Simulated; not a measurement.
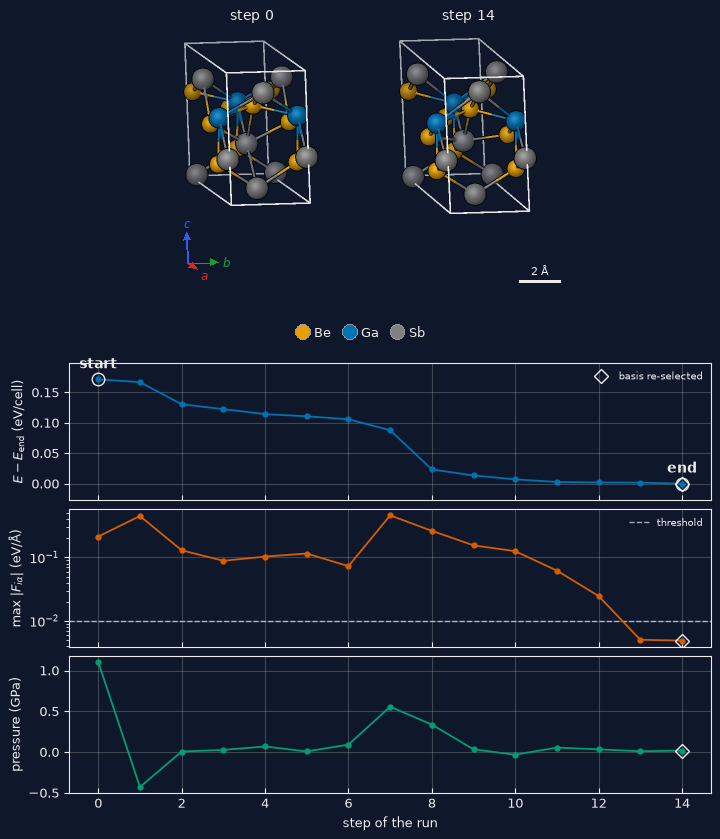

First and last geometry of a relaxation of crystalline Be3GaSb3 (built on the In3AsSe3-8 type type), with the history of the run. A ball-and-stick model of the conventional cell (2 times the calculation's cell), seen slightly off an axis. Lengths and directions refer to the drawn axes.

The calculation used DFT, r2SCAN+rVV10, plane waves, PAW. Set-up: plane-wave cutoff 500 eV; k-point mesh 6 × 6 × 4; occupations fermi dirac; smearing width 0.03 eV; no spin polarisation; cell and atoms relaxed; force threshold 0.01 eV/Å; at most 120 steps.

**What do the curves and the structures tell?**

It converged. The atom that moves furthest relative to the cell is a Be atom (0.54 Å along [1 0 −3]). Largest moves by element: Be 0.54 Å, Sb 0.50 Å, Ga 0.07 Å. The volume changes by +8.4 %, with a 10.416 → 11.189 Å (+7.4 %), b 4.003 → 4.017 Å (+0.3 %), c 6.605 → 6.743 Å (+2.1 %), β 100.9° → 104.6°. Some distances before and after: Be–Sb 2.746 → 3.955 Å, Sb–Sb 3.215 → 3.687 Å, Sb–Sb 3.117 → 2.903 Å, Be–Sb 2.763 → 2.587 Å. Bonds break, among them: Be–Sb (2.75 → 3.95 Å). Bond angles that change, for instance: Be–Sb–Ga 88.0° → 109.2°, Sb–Be–Sb 146.7° → 160.0°, Be–Sb–Be 139.2° → 152.4°. The space group stays Cm (No. 8). Over 13 accepted moves (14 points after the start) the energy falls by 0.172 eV per cell of the calculation. Largest force component: 0.21 eV/Å at the start, 0.0049 eV/Å at the end. Pressure: 1.11 GPa at the start and 0.02 GPa at the end. The SCF was repeated once at an unchanged geometry on a basis and grid sized afresh for the cell, which shifted the energy by 1.8 meV per cell of the calculation at most.

The r2SCAN+rVV10 relaxation behind this (7 atoms in its input) took 5.2 min (wall time) on 4 threads of Arm Neoverse V1, with a peak memory of 1.2 GiB. Launch command: `dft run input.yaml --threads 4 --pin off --max-ram 4608MiB --backend cpu --events-out ev --progress --plain --runs-dir out`. The host was shared, and the program was a development build.
